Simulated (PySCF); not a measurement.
## CH₉NSi₂: geometry relaxation

The run: geometry relaxation of CH₉NSi₂ (ctk1d2374), SMILES CN([SiH3])[SiH3]. Method and program: PBE0-D3(BJ)/def2-SVP geometry optimisation, gas phase (PySCF 2.14.0).

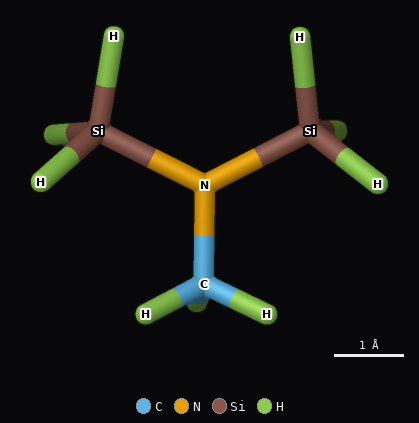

Figure 1. The starting structure (stick view, seen at a tilt).

## Results in brief

- outcome: converged
- total energy: −676.662536 hartree
- dipole moment: 0.80 D
- point group: Cs
- hardware: 1 CPU thread, shared host
- wall time: 20 s
- peak memory: 0.46 GiB

## Input file
```
{"job": {"xc": "PBE0", "basis": "def2-SVP", "d3": "d3bj", "grid": 1, "kind": "geom"}, "charge": 0, "multiplicity": 1}
C     -0.253793     1.451585     0.211581
N     -0.042894     0.018291     0.234636
Si     1.605661    -0.499557     0.398889
Si    -1.360362    -0.957455    -0.335080
H     -0.064630     1.872275    -0.781446
H      0.415726     1.943041     0.917666
H     -1.281519     1.688453     0.487640
H      2.396914    -0.164347    -0.794173
H      1.572776    -1.940252     0.612472
H      2.157557     0.219076     1.551859
H     -1.042755    -2.335145     0.017905
H     -1.550925    -0.825299    -1.787242
H     -2.560532    -0.469691     0.351247
```

The first line tells a small driver script what to run in PySCF; the rest is the geometry in Å.

Launch command:
```bash
OMP_NUM_THREADS=1 python <driver script> task.json out
```

## Log
```
step   0  E = -676.65846504  max force = 0.013716
step   1  E = -676.66228873  max force = 0.003579
step   2  E = -676.66245048  max force = 0.000421
step   3  E = -676.66249134  max force = 0.000482
step   4  E = -676.66252819  max force = 0.000575
step   5  E = -676.66253570  max force = 0.000214
optimisation converged
```

## Trajectory as extended XYZ (Å, eV, eV/Å), 6 frames, from step=0 to step=5
```
13
Properties=species:S:1:pos:R:3:forces:R:3 step=0 energy=-18412.81470
C    -0.2538    1.4516    0.2116    0.0980  -0.3155  -0.1911
N    -0.0429    0.0183    0.2346   -0.0059  -0.0200   0.0401
Si    1.6057   -0.4996    0.3989   -0.6301   0.2103  -0.0307
Si   -1.3604   -0.9575   -0.3351    0.4994   0.3661   0.2379
H    -0.0646    1.8723   -0.7814    0.0297   0.3200  -0.3170
H     0.4157    1.9430    0.9177    0.1844   0.3149   0.3003
H    -1.2815    1.6885    0.4876   -0.3759   0.2195   0.1527
H     2.3969   -0.1643   -0.7942    0.4346   0.0621  -0.3974
H     1.5728   -1.9403    0.6125    0.1539  -0.6933   0.0804
H     2.1576    0.2191    1.5519    0.3761   0.2101   0.4280
H    -1.0428   -2.3352    0.0179    0.0151  -0.7053   0.0687
H    -1.5509   -0.8253   -1.7872   -0.1968  -0.0418  -0.5522
H    -2.5605   -0.4697    0.3513   -0.5824   0.0731   0.1802
13
Properties=species:S:1:pos:R:3:forces:R:3 step=1 energy=-18412.91874
C    -0.2527    1.4910    0.1795   -0.0215   0.1262   0.0060
N    -0.0409    0.0499    0.2098    0.0106  -0.0773   0.0053
Si    1.6006   -0.5030    0.4195    0.1840   0.0135  -0.0318
Si   -1.3618   -0.9615   -0.3163   -0.1481  -0.0319  -0.1094
H    -0.0682    1.9397   -0.8164   -0.0032  -0.0387   0.0308
H     0.4122    2.0038    0.8980   -0.0410  -0.0366  -0.0304
H    -1.2891    1.7447    0.4667    0.0585  -0.0213  -0.0063
H     2.4810   -0.1943   -0.7606   -0.0603  -0.0041   0.0356
H     1.6083   -1.9818    0.6259   -0.0700   0.0353   0.0028
H     2.2150    0.1927    1.5970   -0.0633  -0.0236  -0.0121
H    -1.0632   -2.3880    0.0090    0.0514   0.0537   0.0278
H    -1.6279   -0.8694   -1.7941    0.0366   0.0116   0.0595
H    -2.6221   -0.5224    0.3668    0.0663  -0.0068   0.0221
13
Properties=species:S:1:pos:R:3:forces:R:3 step=2 energy=-18412.92315
C    -0.2505    1.4923    0.1653   -0.0018   0.0011   0.0057
N    -0.0389    0.0496    0.2023    0.0012   0.0216  -0.0162
Si    1.6024   -0.5019    0.4216    0.0045  -0.0180   0.0030
Si   -1.3636   -0.9625   -0.3146   -0.0008  -0.0158   0.0017
H    -0.0649    1.9333   -0.8323   -0.0003  -0.0052   0.0023
H     0.4129    2.0058    0.8823   -0.0070  -0.0021  -0.0058
H    -1.2854    1.7458    0.4518    0.0080   0.0000  -0.0018
H     2.4840   -0.1888   -0.7521   -0.0024  -0.0009   0.0148
H     1.5847   -1.9799    0.6253   -0.0071   0.0136  -0.0061
H     2.1957    0.1846    1.6127   -0.0092  -0.0050  -0.0073
H    -1.0381   -2.3808    0.0154    0.0079   0.0153  -0.0047
H    -1.6370   -0.8643   -1.7872   -0.0058   0.0002   0.0146
H    -2.6099   -0.5316    0.3944    0.0128  -0.0049  -0.0001
13
Properties=species:S:1:pos:R:3:forces:R:3 step=3 energy=-18412.92426
C    -0.2481    1.4957    0.1454    0.0018  -0.0184   0.0010
N    -0.0368    0.0535    0.1912    0.0039   0.0070  -0.0152
Si    1.6004   -0.5016    0.4292   -0.0248   0.0014  -0.0005
Si   -1.3632   -0.9655   -0.3063    0.0194   0.0122   0.0112
H    -0.0614    1.9293   -0.8549    0.0001   0.0017  -0.0026
H     0.4143    2.0134    0.8597    0.0036   0.0073   0.0019
H    -1.2827    1.7513    0.4296   -0.0071   0.0051  -0.0005
H     2.4957   -0.1846   -0.7315    0.0116   0.0004   0.0018
H     1.5727   -1.9795    0.6253    0.0053  -0.0018   0.0002
H     2.1788    0.1788    1.6301    0.0061  -0.0018   0.0057
H    -1.0186   -2.3800    0.0160   -0.0011  -0.0035  -0.0030
H    -1.6598   -0.8642   -1.7730   -0.0114  -0.0025  -0.0034
H    -2.5998   -0.5445    0.4238   -0.0073  -0.0071   0.0035
13
Properties=species:S:1:pos:R:3:forces:R:3 step=4 energy=-18412.92526
C    -0.2437    1.4985    0.1042   -0.0008  -0.0133  -0.0019
N    -0.0323    0.0576    0.1688    0.0067   0.0010  -0.0055
Si    1.5988   -0.4962    0.4455   -0.0295  -0.0009  -0.0009
Si   -1.3648   -0.9712   -0.2888    0.0232   0.0140   0.0119
H    -0.0550    1.9177   -0.9016    0.0001   0.0042  -0.0053
H     0.4167    2.0267    0.8125    0.0072   0.0093   0.0045
H    -1.2786    1.7589    0.3831   -0.0122   0.0055  -0.0001
H     2.5224   -0.1692   -0.6892    0.0116   0.0034  -0.0058
H     1.5643   -1.9749    0.6301    0.0141  -0.0106   0.0031
H     2.1493    0.1726    1.6658    0.0068   0.0042   0.0086
H    -0.9918   -2.3818    0.0155   -0.0070  -0.0144  -0.0027
H    -1.7098   -0.8638   -1.7438   -0.0089  -0.0008  -0.0104
H    -2.5838   -0.5726    0.4824   -0.0115  -0.0017   0.0045
13
Properties=species:S:1:pos:R:3:forces:R:3 step=5 energy=-18412.92546
C    -0.2427    1.4979    0.0742   -0.0003  -0.0076   0.0003
N    -0.0290    0.0580    0.1546    0.0047  -0.0062   0.0007
Si    1.5991   -0.4896    0.4582   -0.0110   0.0032  -0.0018
Si   -1.3654   -0.9771   -0.2756    0.0072   0.0105   0.0033
H    -0.0530    1.9055   -0.9361   -0.0002   0.0019  -0.0041
H     0.4159    2.0356    0.7774    0.0029   0.0048   0.0018
H    -1.2783    1.7608    0.3486   -0.0068   0.0018  -0.0003
H     2.5397   -0.1520   -0.6596    0.0048   0.0028  -0.0026
H     1.5716   -1.9693    0.6371    0.0061  -0.0057   0.0025
H     2.1279    0.1760    1.6905    0.0039   0.0027   0.0036
H    -0.9795   -2.3875    0.0140   -0.0020  -0.0077   0.0001
H    -1.7430   -0.8640   -1.7223   -0.0034   0.0003  -0.0048
H    -2.5717   -0.5918    0.5229   -0.0060  -0.0008   0.0011
```

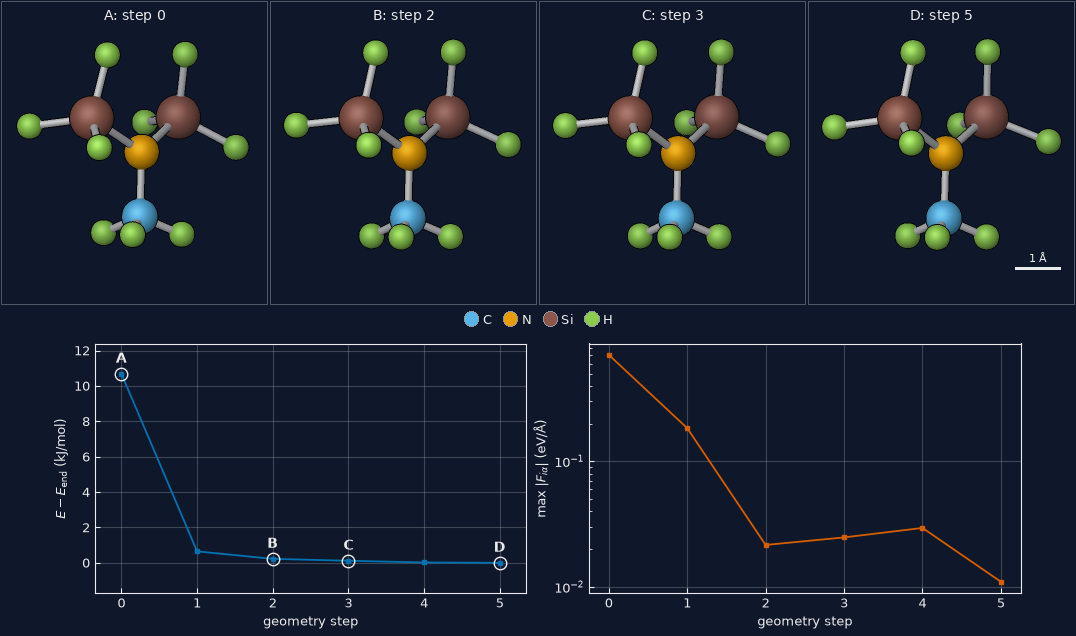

Figure 2. Frames of the relaxation (ball-and-stick view, seen at a tilt) above the curves, on which the letters mark them (steps are counted from 0).

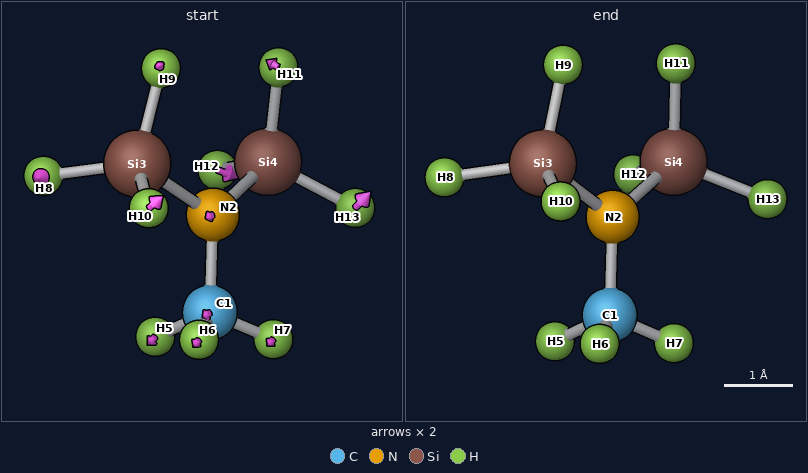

Figure 3. Before (left) and after (right) the relaxation, at one scale (ball-and-stick view, seen at a tilt). The pink arrows give the displacements, magnified 2 times. Over 5 geometry steps the energy falls by 10.7 kJ/mol. Largest force component: 0.71 eV/Å at the start, 0.011 eV/Å at the end. The largest moves after the best rigid fit, 0.21 Å, are those of H12 and H13. Largest moves by element: H 0.21 Å, C 0.09 Å, N 0.09 Å, Si 0.03 Å. Among the contacts that change: Si3–H9 1.457 → 1.491 Å, Si3–H10 1.466 → 1.497 Å, C1–H6 1.090 → 1.103 Å, C1–H5 1.095 → 1.106 Å. Among the angles that change: N2–Si4–H13 106.3° → 109.5°, N2–Si3–H10 106.6° → 109.5°, H12–Si4–H13 109.0° → 107.0°. (Atoms are counted from 1 in the order of the input.)

Hardware: one thread of Arm Neoverse V2. The machine was shared with other jobs.
